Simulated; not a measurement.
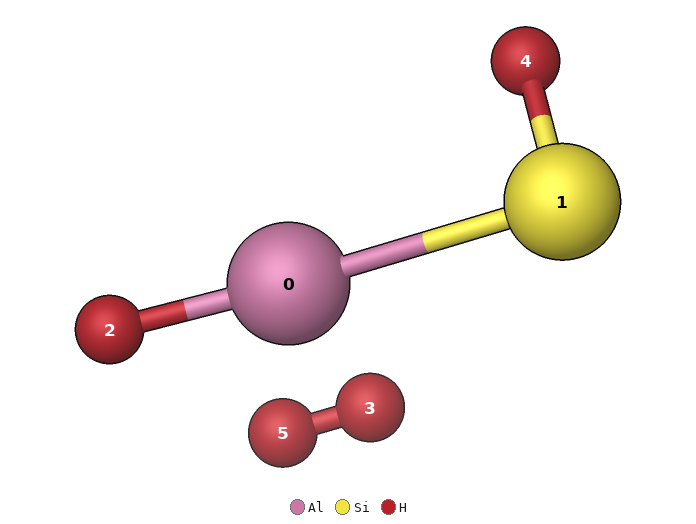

The picture shows the input geometry. Atoms are numbered from 0, in the order of the input.

Input file:

```yaml
crystal:
  periodic: [false, false, false]
  atoms:
    - {symbol: Al, position_ang: [-0.768511, -0.798704, 0.047101]}
    - {symbol: Si, position_ang: [0.536101, 1.386578, 0.303928]}
    - {symbol: H, position_ang: [-1.843887, -1.973266, 0.089456]}
    - {symbol: H, position_ang: [1.014407, -1.965489, -0.198908]}
    - {symbol: H, position_ang: [0.380483, 1.417879, -1.242207]}
    - {symbol: H, position_ang: [0.506742, -2.565627, -0.173144]}
basis:
  gaussian: {orbitals: def2-TZVP}
total_charge: 1
hamiltonian: {xc: pbe0, dispersion: d4}
relax: {f_tol: 0.005, max_steps: 200}
```

Command:

```sh
dft run in.yaml --threads 2 --pin off --events-out ev --progress --plain --max-ram 4352MiB
```

Output (its end):

```
mean field -14522.97234157 eV, -533.7093895286 hartree, gradient 9.7e-6 eV, S^2 0.000000; 1 other end points of the search recorded, 0 dependent functions left out
the calculation of the forces begins
reference -14522.97237267 eV, -533.7093906713 hartree; 15, 15 occupied and 83, 83 virtual orbitals, 723 factors
Total energy: -14523.04591994 eV, -533.7120934837 hartree
Atom 0 at    -0.766300    -0.783394     0.090246 Å, force    -0.002112     0.001839    -0.000665 eV/Å
Atom 1 at     0.524286     1.390301     0.296925 Å, force     0.000862    -0.000110     0.004157 eV/Å
Atom 2 at    -1.825662    -1.945285     0.061866 Å, force    -0.000391    -0.001729     0.001022 eV/Å
Atom 3 at     1.017681    -1.964985    -0.191904 Å, force     0.000384     0.000060     0.000145 eV/Å
Atom 4 at     0.369366     1.340534    -1.227397 Å, force     0.000528    -0.000010    -0.004077 eV/Å
Atom 5 at     0.505965    -2.535801    -0.203510 Å, force     0.000729    -0.000051    -0.000582 eV/Å
Dipole moment:    -0.022946    -0.437236    -0.057245 e Å
```

The PBE0-D4/def2-TZVP run behind this (6 atoms in its input) took 10 s of wall time on 2 threads of Arm Neoverse V1. The host was shared with other jobs. The program was a development build.
